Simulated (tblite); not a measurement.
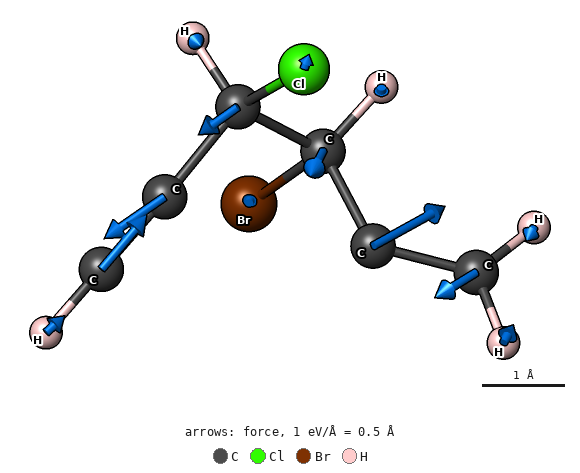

Starting geometry of C6H5BrCl (multiplicity 2) with the computed forces as blue arrows. Style: ball-and-stick. Shown at a tilt.

Method: GFN2-xTB geometry optimisation, gas phase in tblite. 

Question: Is this structure relaxed? If not, where do the atoms go?

Answer: It isn't relaxed: the largest force vector, on a C atom, is 2.50 eV/Å. The final displacements have little in common with the starting forces (cosine between the two patterns 0.26). The largest move after the best rigid fit is that of an H atom, 1.97 Å. Largest moves by element: H 1.97 Å, Cl 0.78 Å, Br 0.76 Å, C 0.64 Å. Some distances before and after: Br–C 1.948 → 2.919 Å, Br–C 2.831 → 3.451 Å, Br–C 2.812 → 3.211 Å, C–C 1.500 → 1.315 Å. Bonds break, among them: Br–C (1.95 → 2.92 Å). Among the angles between lasting bonds that change: C–C–C 123.6° → 177.8°, C–C–C 105.2° → 123.3°, C–C–H 113.3° → 120.4°. Over 138 geometry steps the energy falls by 104.4 kJ/mol. The run took 0.98 s on 1 thread of Arm Neoverse V2 (shared host).
